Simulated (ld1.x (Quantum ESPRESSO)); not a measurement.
# Cr: generating and testing a PAW potential, part 2 of 2

Do these settings give a usable potential? It is generated, then checked for transferability, scattering, ghosts and hardness.

ld1.x (Quantum ESPRESSO) 7.5; LDA (PZ), scalar-relativistic. The steps go on from the part before.

## Step 3: Transferability test

Input file Cr.test.in:

```
 &input
   title='Cr', zed=24., rel=1, dft='PZ', iswitch=2,
   config='[Ar] 3d5 4s1 4p0 4f-2'
 /
 &test
   file_pseudo='Cr.UPF', nconf=10,
   configts(1)='3s2 3p6 3d5 4s1 4p0',
   configts(2)='3s2 3p6 3d5 4s0 4p0',
   configts(3)='3s2 3p6 3d4 4s0 4p0',
   configts(4)='3s2 3p6 3d3 4s0 4p0',
   configts(5)='3s2 3p6 3d5.5 4s0.5 4p0',
   configts(6)='3s2 3p6 3d4 4s1 4p1',
   configts(7)='3s2 3p6 3d4 4s2 4p0',
   configts(8)='3s2 3p5 3d5 4s1 4p0',
   configts(9)='3s2 3p6 3d5 4s1 4p0', lsdts(9)=1,
   configts(10)='3s2 3p6 3d5 4s0 4p0', lsdts(10)=1
 /
```

Started as:

```sh
$ ld1.x < Cr.test.in > Cr.test.out
```

Cr.test.out, the pseudopotential blocks, each with the warnings that came before it:

```text
     ---------------------- Testing the pseudopotential ----------------------

     Cr
     scalar relativistic calculation

     atomic number is 24.00   valence charge is 14.00
     dft =SLA  PZ   NOGX NOGC   lsd =0 sic =0 latt =0  beta=0.20 tr2=1.0E-14
     mesh =1183 r(mesh) =  99.18097 xmin = -7.00 dx = 0.01250

     n l     nl             e AE (Ry)        e PS (Ry)    De AE-PS (Ry)
     1 0     3S   1( 2.00)       -5.40654       -5.40654       -0.00000
     2 1     3P   1( 6.00)       -3.33304       -3.33304       -0.00000
     3 2     3D   1( 5.00)       -0.23010       -0.23011        0.00000
     2 0     4S   1( 1.00)       -0.30859       -0.30859        0.00001
     3 1     4P   1( 0.00)       -0.07955       -0.07955        0.00001

     eps = 3.6E-15  iter = 12

     Etot =   -2096.955018 Ry,   -1048.477509 Ha,  -28530.526465 eV
     Etotps =  -243.353037 Ry,    -121.676518 Ha,   -3310.986738 eV

     Ekin =     200.543587 Ry,     100.271793 Ha,    2728.534502 eV
     Encl =    -498.140043 Ry,    -249.070021 Ha,   -6777.540556 eV
     Ehrt =     147.276340 Ry,      73.638170 Ha,    2003.796685 eV
     Ecxc =     -93.032921 Ry,     -46.516460 Ha,   -1265.777368 eV
     (Ecc =      -3.890789 Ry,      -1.945394 Ha,     -52.936877 eV)

     ---------------------- End of pseudopotential test ----------------------

     ---------------------- Testing the pseudopotential ----------------------

     Cr
     scalar relativistic calculation

     atomic number is 24.00   valence charge is 14.00
     dft =SLA  PZ   NOGX NOGC   lsd =0 sic =0 latt =0  beta=0.20 tr2=1.0E-14
     mesh =1183 r(mesh) =  99.18097 xmin = -7.00 dx = 0.01250

     n l     nl             e AE (Ry)        e PS (Ry)    De AE-PS (Ry)
     1 0     3S   1( 2.00)       -5.92655       -5.93415        0.00760  !
     2 1     3P   1( 6.00)       -3.85563       -3.85969        0.00406
     3 2     3D   1( 5.00)       -0.74693       -0.74824        0.00131
     2 0     4S   1( 0.00)       -0.74880       -0.74794       -0.00086
     3 1     4P   1( 0.00)       -0.44851       -0.45121        0.00270

     eps = 4.2E-15  iter = 27

     Etot =   -2096.430209 Ry,   -1048.215105 Ha,  -28523.386080 eV
     Etotps =  -242.828495 Ry,    -121.414248 Ha,   -3303.849986 eV
     dEtot_ae =       0.524809 Ry
     dEtot_ps =       0.524542 Ry,   Delta E=       0.000267 Ry

     Ekin =     198.861233 Ry,      99.430617 Ha,    2705.644915 eV
     Encl =    -489.135005 Ry,    -244.567502 Ha,   -6655.020768 eV
     Ehrt =     140.176321 Ry,      70.088160 Ha,    1907.196004 eV
     Ecxc =     -92.731045 Ry,     -46.365522 Ha,   -1261.670139 eV
     (Ecc =      -3.890789 Ry,      -1.945394 Ha,     -52.936877 eV)

     ---------------------- End of pseudopotential test ----------------------

     Warning: n=1, l=0 expected 0 nodes, found 1
     Warning: n=2, l=1 expected 0 nodes, found 2
     ---------------------- Testing the pseudopotential ----------------------

     Cr
     scalar relativistic calculation

     atomic number is 24.00   valence charge is 14.00
     dft =SLA  PZ   NOGX NOGC   lsd =0 sic =0 latt =0  beta=0.20 tr2=1.0E-14
     mesh =1183 r(mesh) =  99.18097 xmin = -7.00 dx = 0.01250

     n l     nl             e AE (Ry)        e PS (Ry)    De AE-PS (Ry)
     1 0     3S   1( 2.00)       -6.96656       -7.19238        0.22582  !
     2 1     3P   1( 6.00)       -4.88315       -5.03149        0.14835  !
     3 2     3D   1( 4.00)       -1.70088       -1.83771        0.13682  !
     2 0     4S   1( 0.00)       -1.37919       -1.37730       -0.00189
     3 1     4P   1( 0.00)       -0.98866       -1.07639        0.08772  !

     eps = 1.9E-15  iter = 42

     Etot =   -2095.229013 Ry,   -1047.614506 Ha,  -28507.042973 eV
     Etotps =  -241.559612 Ry,    -120.779806 Ha,   -3286.585946 eV
     dEtot_ae =       1.726005 Ry
     dEtot_ps =       1.793425 Ry,   Delta E=      -0.067420 Ry

     Ekin =     182.546969 Ry,      91.273485 Ha,    2483.678043 eV
     Encl =    -458.316111 Ry,    -229.158056 Ha,   -6235.708360 eV
     Ehrt =     125.418034 Ry,      62.709017 Ha,    1706.399279 eV
     Ecxc =     -91.208503 Ry,     -45.604252 Ha,   -1240.954908 eV
     (Ecc =      -3.890789 Ry,      -1.945394 Ha,     -52.936877 eV)

     ---------------------- End of pseudopotential test ----------------------

     BEWARE! Errors in PS-KS equations
     Warning: n=2, l=0 expected 1 nodes, found 3
     Warning: n=3, l=1 expected 1 nodes, found 3
     Warning: n=3, l=2 expected 0 nodes, found 1
     ---------------------- Testing the pseudopotential ----------------------

     Cr
     scalar relativistic calculation

     atomic number is 24.00   valence charge is 14.00
     dft =SLA  PZ   NOGX NOGC   lsd =0 sic =0 latt =0  beta=0.20 tr2=1.0E-14
     mesh =1183 r(mesh) =  99.18097 xmin = -7.00 dx = 0.01250

     n l     nl             e AE (Ry)        e PS (Ry)    De AE-PS (Ry)
     1 0     3S   1( 2.00)       -8.25534      -10.66633        2.41099  !
     2 1     3P   1( 6.00)       -6.15181       -6.15181        0.00000
     3 2     3D   1( 3.00)       -2.89523       -0.27227       -2.62296  !
     2 0     4S   1( 0.00)       -2.12846       -2.12846        0.00000
     3 1     4P   1( 0.00)       -1.65555       -1.65555        0.00000

     eps = 7.2E-15  iter = 24

     Etot =   -2092.948658 Ry,   -1046.474329 Ha,  -28476.017156 eV
     Etotps =  -128.147401 Ry,     -64.073701 Ha,   -1743.534217 eV
     dEtot_ae =       4.006360 Ry
     dEtot_ps =     115.205635 Ry,   Delta E=    -111.199275 Ry

     Ekin =     -59.060306 Ry,     -29.530153 Ha,    -803.556401 eV
     Encl =       0.000000 Ry,       0.000000 Ha,       0.000000 eV
     Ehrt =       0.000000 Ry,       0.000000 Ha,       0.000000 eV
     Ecxc =     -69.087095 Ry,     -34.543548 Ha,    -939.977816 eV
     (Ecc =      -3.890789 Ry,      -1.945394 Ha,     -52.936877 eV)

     ---------------------- End of pseudopotential test ----------------------

     ---------------------- Testing the pseudopotential ----------------------

     Cr
     scalar relativistic calculation

     atomic number is 24.00   valence charge is 14.00
     dft =SLA  PZ   NOGX NOGC   lsd =0 sic =0 latt =0  beta=0.20 tr2=1.0E-14
     mesh =1183 r(mesh) =  99.18097 xmin = -7.00 dx = 0.01250

     n l     nl             e AE (Ry)        e PS (Ry)    De AE-PS (Ry)
     1 0     3S   1( 2.00)       -5.30836       -5.31416        0.00579  !
     2 1     3P   1( 6.00)       -3.23824       -3.24100        0.00277
     3 2     3D   1( 5.50)       -0.15752       -0.15784        0.00032
     2 0     4S   1( 0.50)       -0.28707       -0.28629       -0.00078
     3 1     4P   1( 0.00)       -0.07073       -0.07214        0.00141

     eps = 9.2E-16  iter = 27

     Etot =   -2096.902287 Ry,   -1048.451143 Ha,  -28529.809022 eV
     Etotps =  -243.300535 Ry,    -121.650267 Ha,   -3310.272413 eV
     dEtot_ae =       0.052731 Ry
     dEtot_ps =       0.052502 Ry,   Delta E=       0.000229 Ry

     Ekin =     199.426241 Ry,      99.713120 Ha,    2713.332232 eV
     Encl =    -498.062239 Ry,    -249.031119 Ha,   -6776.481978 eV
     Ehrt =     148.445490 Ry,      74.222745 Ha,    2019.703784 eV
     Ecxc =     -93.110027 Ry,     -46.555013 Ha,   -1266.826452 eV
     (Ecc =      -3.890789 Ry,      -1.945394 Ha,     -52.936877 eV)

     ---------------------- End of pseudopotential test ----------------------

     ---------------------- Testing the pseudopotential ----------------------

     Cr
     scalar relativistic calculation

     atomic number is 24.00   valence charge is 14.00
     dft =SLA  PZ   NOGX NOGC   lsd =0 sic =0 latt =0  beta=0.20 tr2=1.0E-14
     mesh =1183 r(mesh) =  99.18097 xmin = -7.00 dx = 0.01250

     n l     nl             e AE (Ry)        e PS (Ry)    De AE-PS (Ry)
     1 0     3S   1( 2.00)       -5.80892       -5.64992       -0.15900  !
     2 1     3P   1( 6.00)       -3.72531       -3.55755       -0.16776  !
     3 2     3D   1( 4.00)       -0.56318       -0.41961       -0.14357  !
     2 0     4S   1( 1.00)       -0.44106       -0.39449       -0.04657  !
     3 1     4P   1( 1.00)       -0.16360       -0.18038        0.01678  !

     eps = 9.9E-15  iter = 66

     Etot =   -2096.689536 Ry,   -1048.344768 Ha,  -28526.914408 eV
     Etotps =  -243.119903 Ry,    -121.559952 Ha,   -3307.814794 eV
     dEtot_ae =       0.265481 Ry
     dEtot_ps =       0.233134 Ry,   Delta E=       0.032348 Ry

     Ekin =     200.637681 Ry,     100.318841 Ha,    2729.814719 eV
     Encl =    -495.287572 Ry,    -247.643786 Ha,   -6738.730715 eV
     Ehrt =     144.340603 Ry,      72.170302 Ha,    1963.853952 eV
     Ecxc =     -92.810615 Ry,     -46.405308 Ha,   -1262.752749 eV
     (Ecc =      -3.890789 Ry,      -1.945394 Ha,     -52.936877 eV)

     ---------------------- End of pseudopotential test ----------------------

     ---------------------- Testing the pseudopotential ----------------------

     Cr
     scalar relativistic calculation

     atomic number is 24.00   valence charge is 14.00
     dft =SLA  PZ   NOGX NOGC   lsd =0 sic =0 latt =0  beta=0.20 tr2=1.0E-14
     mesh =1183 r(mesh) =  99.18097 xmin = -7.00 dx = 0.01250

     n l     nl             e AE (Ry)        e PS (Ry)    De AE-PS (Ry)
     1 0     3S   1( 2.00)       -5.69771       -5.89084        0.19314  !
     2 1     3P   1( 6.00)       -3.61405       -3.73032        0.11626  !
     3 2     3D   1( 4.00)       -0.45724       -0.55961        0.10236  !
     2 0     4S   1( 2.00)       -0.37333       -0.36695       -0.00637  !
     3 1     4P   1( 0.00)       -0.11076       -0.12172        0.01096  !

     eps = 3.6E-15  iter = 28

     Etot =   -2096.959256 Ry,   -1048.479628 Ha,  -28530.584135 eV
     Etotps =  -243.282269 Ry,    -121.641134 Ha,   -3310.023893 eV
     dEtot_ae =      -0.004239 Ry
     dEtot_ps =       0.070768 Ry,   Delta E=      -0.075006 Ry

     Ekin =     184.367225 Ry,      92.183612 Ha,    2508.443885 eV
     Encl =    -477.816492 Ry,    -238.908246 Ha,   -6501.024553 eV
     Ehrt =     142.162376 Ry,      71.081188 Ha,    1934.217655 eV
     Ecxc =     -91.995378 Ry,     -45.997689 Ha,   -1251.660881 eV
     (Ecc =      -3.890789 Ry,      -1.945394 Ha,     -52.936877 eV)

     ---------------------- End of pseudopotential test ----------------------

     ---------------------- Testing the pseudopotential ----------------------

     Cr
     scalar relativistic calculation

     atomic number is 24.00   valence charge is 14.00
     dft =SLA  PZ   NOGX NOGC   lsd =0 sic =0 latt =0  beta=0.20 tr2=1.0E-14
     mesh =1183 r(mesh) =  99.18097 xmin = -7.00 dx = 0.01250

     n l     nl             e AE (Ry)        e PS (Ry)    De AE-PS (Ry)
     1 0     3S   1( 2.00)       -6.37931       -6.54967        0.17036  !
     2 1     3P   1( 5.00)       -4.29264       -4.39256        0.09993  !
     3 2     3D   1( 5.00)       -1.10394       -1.19933        0.09540  !
     2 0     4S   1( 1.00)       -0.87030       -0.86555       -0.00475
     3 1     4P   1( 0.00)       -0.53671       -0.57435        0.03763  !

     eps = 6.6E-15  iter = 26

     Etot =   -2093.172110 Ry,   -1046.586055 Ha,  -28479.057385 eV
     Etotps =  -239.490603 Ry,    -119.745301 Ha,   -3258.435644 eV
     dEtot_ae =       3.782908 Ry
     dEtot_ps =       3.862434 Ry,   Delta E=      -0.079527 Ry

     Ekin =     181.303299 Ry,      90.651650 Ha,    2466.757051 eV
     Encl =    -462.825109 Ry,    -231.412554 Ha,   -6297.056398 eV
     Ehrt =     133.425601 Ry,      66.712801 Ha,    1815.347788 eV
     Ecxc =     -91.394395 Ry,     -45.697197 Ha,   -1243.484085 eV
     (Ecc =      -3.890789 Ry,      -1.945394 Ha,     -52.936877 eV)

     ---------------------- End of pseudopotential test ----------------------

     ---------------------- Testing the pseudopotential ----------------------

     Cr
     scalar relativistic calculation

     atomic number is 24.00   valence charge is 14.00
     dft =SLA  PZ   NOGX NOGC   lsd =1 sic =0 latt =0  beta=0.20 tr2=1.0E-14
     mesh =1183 r(mesh) =  99.18097 xmin = -7.00 dx = 0.01250

     n l     nl             e AE (Ry)        e PS (Ry)    De AE-PS (Ry)
     1 0     3S   1( 1.00)       -5.46263       -5.46456        0.00193
     2 1     3P   1( 3.00)       -3.38889       -3.38989        0.00100
     3 2     3D   1( 5.00)       -0.28428       -0.28451        0.00023
     2 0     4S   1( 1.00)       -0.34128       -0.34114       -0.00014
     3 1     4P   1( 0.00)       -0.09581       -0.09632        0.00051
     1 0     3S   2( 1.00)       -5.16336       -5.16560        0.00225
     2 1     3P   2( 3.00)       -3.09374       -3.09485        0.00110
     3 2     3D   2( 0.00)       -0.01737       -0.01777        0.00040
     2 0     4S   2( 0.00)       -0.17615       -0.17616        0.00001
     3 1     4P   2( 0.00)       -0.01194       -0.01299        0.00105

     eps = 2.6E-15  iter = 27

     Etot =   -2097.316373 Ry,   -1048.658186 Ha,  -28535.442951 eV
     Etotps =  -243.714139 Ry,    -121.857069 Ha,   -3315.899785 eV
     dEtot_ae =      -0.361355 Ry
     dEtot_ps =      -0.361102 Ry,   Delta E=      -0.000253 Ry

     Ekin =     200.695442 Ry,     100.347721 Ha,    2730.600594 eV
     Encl =    -499.168433 Ry,    -249.584216 Ha,   -6791.532511 eV
     Ehrt =     148.246852 Ry,      74.123426 Ha,    2017.001170 eV
     Ecxc =     -93.488000 Ry,     -46.744000 Ha,   -1271.969038 eV
     (Ecc =      -3.890789 Ry,      -1.945394 Ha,     -52.936877 eV)

     ---------------------- End of pseudopotential test ----------------------

     ---------------------- Testing the pseudopotential ----------------------

     Cr
     scalar relativistic calculation

     atomic number is 24.00   valence charge is 14.00
     dft =SLA  PZ   NOGX NOGC   lsd =1 sic =0 latt =0  beta=0.20 tr2=1.0E-14
     mesh =1183 r(mesh) =  99.18097 xmin = -7.00 dx = 0.01250

     n l     nl             e AE (Ry)        e PS (Ry)    De AE-PS (Ry)
     1 0     3S   1( 1.00)       -6.00051       -6.01850        0.01799  !
     2 1     3P   1( 3.00)       -3.92903       -3.93886        0.00983  !
     3 2     3D   1( 5.00)       -0.81508       -0.81901        0.00393
     2 0     4S   1( 0.00)       -0.78081       -0.77835       -0.00245
     3 1     4P   1( 0.00)       -0.46685       -0.47263        0.00577  !
     1 0     3S   2( 1.00)       -5.69465       -5.71183        0.01718  !
     2 1     3P   2( 3.00)       -3.62875       -3.63799        0.00924  !
     3 2     3D   2( 0.00)       -0.54911       -0.55270        0.00359
     2 0     4S   2( 0.00)       -0.64422       -0.64357       -0.00066
     3 1     4P   2( 0.00)       -0.37645       -0.38245        0.00600  !

     eps = 1.8E-15  iter = 32

     Etot =   -2096.757680 Ry,   -1048.378840 Ha,  -28527.841550 eV
     Etotps =  -243.156265 Ry,    -121.578132 Ha,   -3308.309521 eV
     dEtot_ae =       0.197338 Ry
     dEtot_ps =       0.196772 Ry,   Delta E=       0.000566 Ry

     Ekin =     197.923833 Ry,      98.961917 Ha,    2692.890939 eV
     Encl =    -488.855558 Ry,    -244.427779 Ha,   -6651.218710 eV
     Ehrt =     140.883249 Ry,      70.441624 Ha,    1916.814250 eV
     Ecxc =     -93.107789 Ry,     -46.553894 Ha,   -1266.796000 eV
     (Ecc =      -3.890789 Ry,      -1.945394 Ha,     -52.936877 eV)

     ---------------------- End of pseudopotential test ----------------------
```

1 test gave no usable energy difference (3s2 3p6 3d3 4s0 4p0).

Energies count from the reference configuration 3s2 3p6 3d5 4s1 4p0; the error is all-electron less pseudo. Spin-polarised rows fill open shells by Hund's rule and count from the unpolarised reference. A star marks tests that logged a warning.

| valence configuration | charge | ΔE all-electron (eV) | error AE − PS (meV) |
| --- | --- | --- | --- |
| 3s2 3p6 3d5 4s0 4p0 | +1 | 7.140 | +3.6 |
| 3s2 3p6 3d4 4s0 4p0 * | +2 | 23.483 | -917 |
| 3s2 3p6 3d5.5 4s0.5 4p0 | 0 | 0.717 | +3.1 |
| 3s2 3p6 3d4 4s1 4p1 | 0 | 3.612 | +440 |
| 3s2 3p6 3d4 4s2 4p0 | 0 | -0.058 | -1021 |
| 3s2 3p5 3d5 4s1 4p0 | +1 | 51.469 | -1082 |
| 3s2 3p6 3d5 4s1 4p0 (spin-polarised) | 0 | -4.916 | -3.4 |
| 3s2 3p6 3d5 4s0 4p0 (spin-polarised) | +1 | 2.685 | +7.7 |

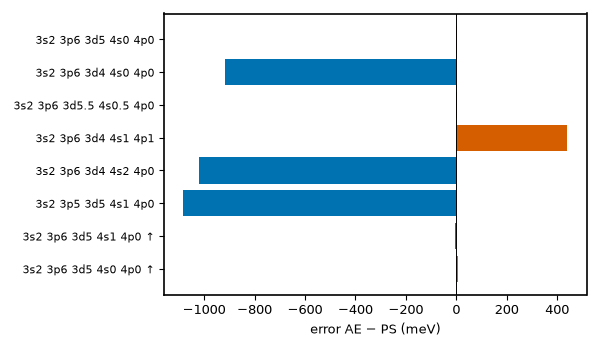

Error of the potential in each test configuration; ↑ marks spin-polarised tests.

## Step 4: Does it scatter like the atom?

Taken from the files of the generation run. The phase is arctan(r·u′/u) with u = r·R, unwrapped, with energies in Ry. A pole is an energy at which the radial function vanishes at the test radius. The pseudo phase is shifted by a multiple of π to meet the all-electron one at the reference energy. Levels narrower than the energy grid can be missing from the poles. Left out: p, where the overlap operator is not positive , so their phases aren't trusted. The last column is the largest difference on the grid between −1 and +1 Ry.

| channel | radius (bohr) | reference (Ry) | poles AE | poles PS | window around the reference with phases within 0.05 rad (Ry) | largest difference near zero (rad) |
| --- | --- | --- | --- | --- | --- | --- |
| s | 2.44 | -0.31 | -5.38, 2.73 | -5.38, 2.74 | the whole range | 0.000 |
| d | 2.44 | -0.23 | 0.07 | 0.07 | the whole range | 0.000 |
| f | 2.44 | 0.10 | none | none | the whole range | 0.000 |

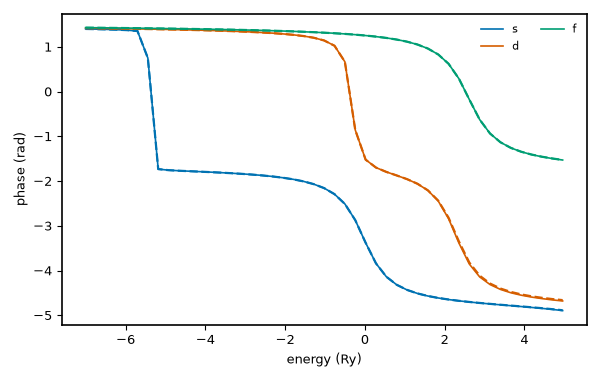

Phases by channel: all-electron solid, pseudo dashed.

## Step 5: Cutoff and ghost test in a Bessel basis

A separate test, outside the generator: the pseudo-atom's Hamiltonian at the reference potential is diagonalised in spherical Bessel functions j_l(qr) that vanish at 20 bohr, with q² up to the cutoff.

No cutoffs are read. The overlap operator is not positive in p (lowest eigenvalue -3.846), so the test is not defined there. The ghost test is not conclusive.

## Step 6: What came out

This closing draws on all 2 parts.

| quantity | value |
| --- | --- |
| cutoffs | not determined |
| bound ghosts | not determined |
| largest test error (AE − PS), unpolarised tests | -1082 meV, for 3s2 3p5 3d5 4s1 4p0 (1 test unsolved) |
| largest phase difference near zero energy, channels read | 0.000 rad |
| lowest eigenvalue of the overlap (Bessel basis) | -3.846 (p) |

What this shows: The overlap operator is not positive definite in p, so a plane-wave run would break down once the basis is large enough. The worst unpolarised test, 3s2 3p5 3d5 4s1 4p0, is off by 1082 meV on 51.5 eV; by total energies transferability rates as poor. That test lies far up in energy; among those under 40 eV, nearer to bonding, the largest error is 1021 meV. Of the tests 1 gave no usable energy difference, which is a warning in itself. No cutoffs are read. Ghosts could not be judged. Near zero energy the phases of the channels with partial waves that could be evaluated agree within 0.001 rad. All of this concerns the isolated atom, not yet a solid.

Timing: the run behind this took 9.1 s on one thread (processor not recorded).
